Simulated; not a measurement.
C₂H₂···ClH₃Si (SMILES C#C.[SiH3]Cl)

The calculation's input:

```
crystal:
  periodic: [false, false, false]
  atoms:
    - {symbol: C, position_ang: [-0.596745, -0.516738, -2.188952]}
    - {symbol: C, position_ang: [0.471425, -0.019057, -1.976631]}
    - {symbol: H, position_ang: [-1.545373, -0.959394, -2.383507]}
    - {symbol: H, position_ang: [1.418711, 0.423904, -1.774086]}
    - {symbol: Si, position_ang: [-0.071884, 0.162512, 1.683804]}
    - {symbol: Cl, position_ang: [1.792174, 0.937509, 1.274213]}
    - {symbol: H, position_ang: [-0.108223, -1.246413, 1.235750]}
    - {symbol: H, position_ang: [-1.087729, 0.974546, 0.979671]}
    - {symbol: H, position_ang: [-0.272356, 0.243131, 3.149737]}
basis:
  gaussian: {orbitals: "def2-TZVPPD.json"}
hamiltonian: {xc: pbe0, dispersion: d4}
output: {orbitals: {seedname: orbitals}}
```

Run with:

```sh
dft run in.yaml --threads 4 --pin off --events-out ev --progress --plain --max-ram 9574MiB
```

Geometry: PBE0-D4/def2-TZVP.

These are results of RKS PBE0-D4/def2-TZVPPD, not measurements.

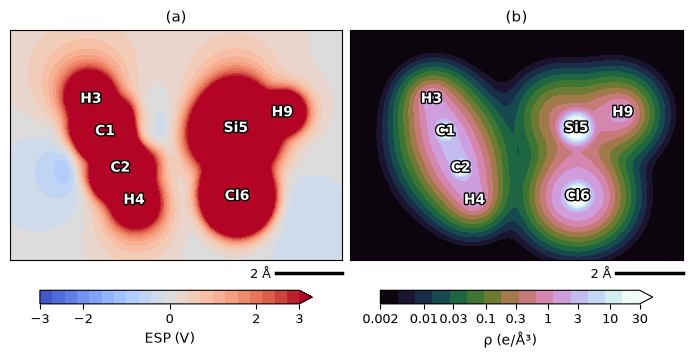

Figure 1. (a) electrostatic potential; (b) total electron density on the plane of atoms Cl6, Si5 and H9.

> Read the bonding off the picture.

The plane passes through C, H, Si and Cl nuclei. C2···Si5 (3.70 Å): the density falls to about 0.03 e/Å³ on the way; a non-bonded, intermolecular contact. C–C (1.20 Å): ρ is about 2.9 e/Å³ halfway. Si–Cl (2.06 Å): ρ is about 0.89 e/Å³ halfway. C–H (1.06 Å): ρ is about 2.1 e/Å³ halfway. Si–H (1.48 Å): ρ at the midpoint is about 0.82 e/Å³. Outside the dense part of the complex the potential is most negative (−0.9 V) near C2.

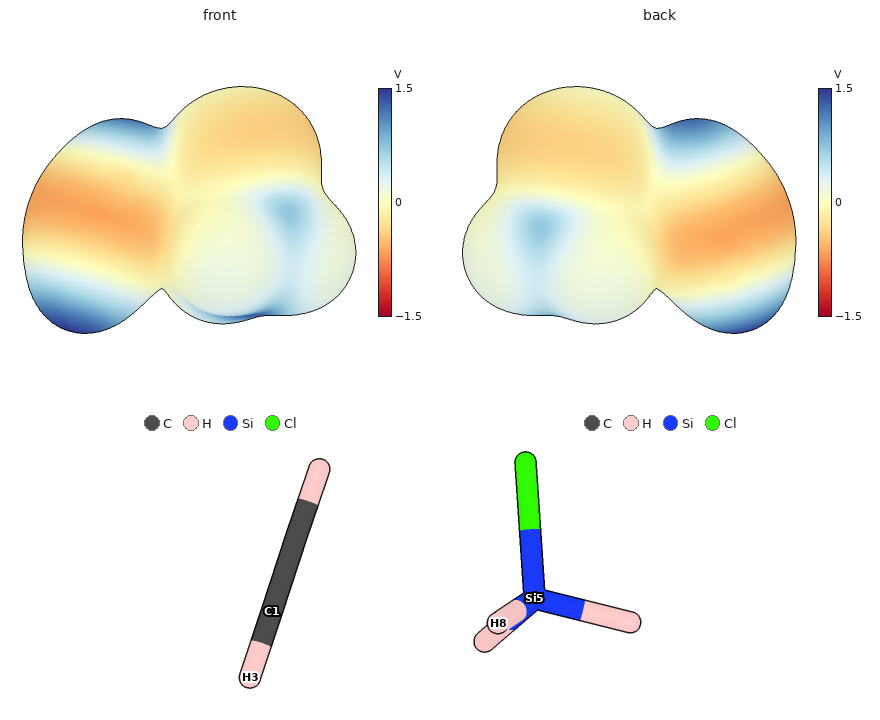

Figure 2. The molecular electrostatic potential painted on the density surface at 0.001 e/bohr³, seen from the front and from behind; red is negative and blue positive. The bare structure is drawn below in the same view.

> Where is the surface potential most negative and most positive?

The most negative region (about −0.6 V) lies over C1 and C2, the most positive (about +1.5 V) over H3.

The PBE0-D4/def2-TZVPPD run behind this (9 atoms in its input) took 2.8 s of wall time on 4 threads of Arm Neoverse V2. The host was shared, so the time is rough. The program was a development build.
